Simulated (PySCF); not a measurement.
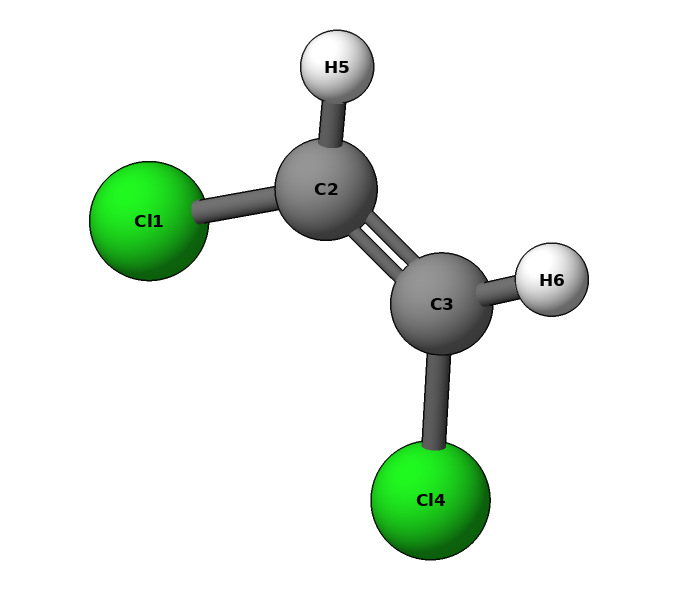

The questions are on Hirshfeld charges. Computed geometry: GFN2-xTB optimisation. No frequency run is at hand to confirm it as a minimum. Properties computed with PBE0/pcSseg-1, gas phase (PySCF 2.14.0).

List the Hirshfeld charges.

| atom | value (e) |
| --- | --- |
| Cl1 | −0.02 |
| C2 | −0.04 |
| C3 | −0.04 |
| Cl4 | −0.02 |
| H5 | 0.06 |
| H6 | 0.06 |

Time and hardware: the PBE0/pcSseg-1 NMR shielding run behind this (6 atoms in its input) took 4.7 s on one thread (processor not recorded).
